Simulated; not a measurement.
**FH4PSSn: vertical energies of changing the electron count, by script**

A script is to give vertical energies of changing the electron count; the system is FH4PSSn. SMILES: [F][SnH2][PH]S.

Program: an electronic-structure code through its Python package. Level of theory: B3LYP+D4/def2-SVPD. These are calculated values, not measurements.

### 1 The system

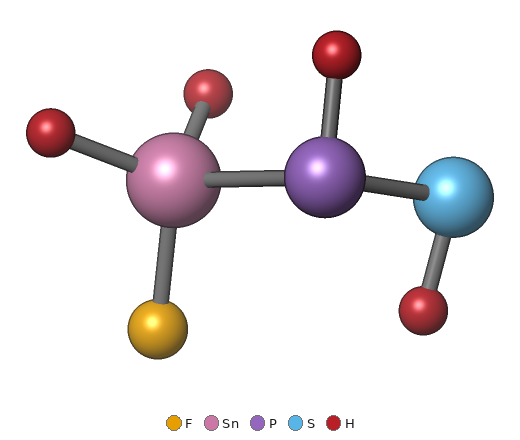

The structure that the script starts from, seen from a chosen angle (fluorine amber, tin pink, phosphorus purple, sulfur blue, hydrogen red).

The script holds or builds the structure itself.

### 2 The script

Input file fh4pssn.py:

```python
"""Vertical ionisation energy of FH4PSSn."""

import dft as az


def energy_of(molecule, charge=0, unpaired=0):
    calc = (
        molecule.calculation()
        .basis(gaussian="def2-SVPD")
        .functional("b3lyp", dispersion="d4")
    )
    if charge:
        calc = calc.charge(charge)
    if unpaired:
        calc = calc.spin("collinear", total=unpaired)
    return calc.run(threads=1).report["free_energy_ev"]


def main() -> None:
    geometry_ang = [
        ("F", (-2.2545, 0.3792, 0.5539)),
        ("Sn", (-0.5224, 1.0213, 0.061)),
        ("P", (1.1154, -0.6454, 0.8194)),
        ("S", (0.6649, -2.0908, -0.6629)),
        ("H", (-0.4061, 1.1823, -1.6951)),
        ("H", (-0.1939, 2.5835, 0.82)),
        ("H", (2.2537, -0.0894, 0.0385)),
        ("H", (-0.5649, -2.398, 0.0093)),
    ]
    geometry = az.Crystal.molecule()
    for symbol, xyz in geometry_ang:
        geometry = geometry.atom(symbol, xyz)

    # delta-SCF style differences, no relaxation
    parent = energy_of(geometry, 0, 0)
    cation = energy_of(geometry, 1, 1)
    print(f"E(N)   = {parent:.5f} eV")
    print(f"E(N-1) = {cation:.5f} eV  (1 unpaired)")
    print(f"vertical ionisation energy {cation - parent:.3f} eV")


if __name__ == "__main__":
    main()
```

### 3 The calls as engine input

The engine receives this input (first run):

```yaml
crystal:
  periodic: [false, false, false]
  atoms:
    - { symbol: F, position_ang: [-2.2545, 0.3792, 0.5539] }
    - { symbol: Sn, position_ang: [-0.5224, 1.0213, 0.061] }
    - { symbol: P, position_ang: [1.1154, -0.6454, 0.8194] }
    - { symbol: S, position_ang: [0.6649, -2.0908, -0.6629] }
    - { symbol: H, position_ang: [-0.4061, 1.1823, -1.6951] }
    - { symbol: H, position_ang: [-0.1939, 2.5835, 0.82] }
    - { symbol: H, position_ang: [2.2537, -0.0894, 0.0385] }
    - { symbol: H, position_ang: [-0.5649, -2.398, 0.0093] }
basis:
  gaussian:
    orbitals: def2-SVPD
hamiltonian:
  xc: b3lyp
  dispersion: d4
```

### 4 Launch

On the command line:

```console
$ python fh4pssn.py
```

Output:

```text
E(N)   = -28733.34379 eV
E(N-1) = -28724.66546 eV  (1 unpaired)
vertical ionisation energy 8.678 eV
```

It took 22 s on 1 thread of Arm Neoverse V1, shared host; peak memory 0.53 GiB.

### 5 Inputs of later runs

The engine's inputs for the other runs:

Run 2, against run 1:

```diff
@@ -17,0 +18,4 @@
+magnetization:
+  spin_polarized: true
+  initial_magnetization: 1.0
+total_charge: 1.0
```

### 6 Run by run

From the records of these 2 runs:

| run | system | unpaired or total moment | energy (eV) | <S²> | SCF cycles | CPU time (s) |
| --- | --- | --- | --- | --- | --- | --- |
| 1 | FH4PSSn | not set | -28733.3438 | 0.00 | 17 | 6.7 |
| 2 | FH4PSSn, charge +1 | 1 | -28724.6655 | 0.75 | 23 | 15 |

Totals carry meaning only in balanced differences at one level of theory.

### 7 Outcome

```
                  quantity     value
vertical ionisation energy  8.678 eV
             runs compared         2
```

In words: The ionisation energy is a difference of two total energies at the neutral geometry. At this unrelaxed geometry removing an electron costs 8.68 eV. What to keep in mind:
- The geometry is a force-field or estimated start, not a minimum of this method, and the basis set is short of its limit. All parts are taken at fixed geometry, without zero-point energy. At an unrelaxed start these energies can be a whole eV from those at the minimum, and a small affinity can change sign.
- def2 sets replace the cores of elements past krypton by effective core potentials.
- b3lyp holds the VWN-RPA fit, as in Gaussian; the form of ORCA and Turbomole is b3lyp5.
